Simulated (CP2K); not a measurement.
# Ethylene sulfite: bond lengths and angles

Ethylene sulfite (C₂H₄O₃S), its geometry optimised with PBE in CP2K. Hydrogen atoms carry no label.

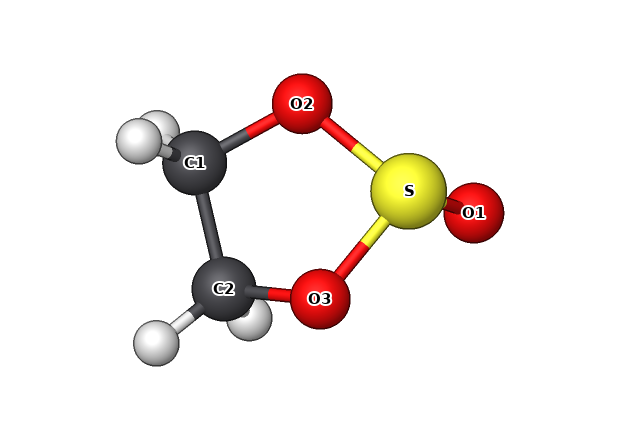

The atoms other than hydrogen don't lie in one plane. Among the bonds without hydrogen the shortest is an O–C bond with 1.456 Å, the longest an S–O bond with 1.674 Å.

| bond | length (Å) |
| --- | --- |
| O1–S | 1.458 |
| S–O2 | 1.674 |
| S–O3 | 1.664 |
| O2–C1 | 1.456 |
| C1–C2 | 1.523 |
| C2–O3 | 1.459 |

```
   angle  degrees
 O1–S–O2    107.1
 O1–S–O3    109.5
 O2–S–O3     92.5
 S–O2–C1    112.8
O2–C1–C2    105.8
C1–C2–O3    104.0
 S–O3–C2    108.6
```

Run time: 10 min on 2 threads of Arm Neoverse V2, shared host (CP2K, relaxation, PBE, C2H4O3S, 10 atoms, basis TZV2P-MOLOPT).
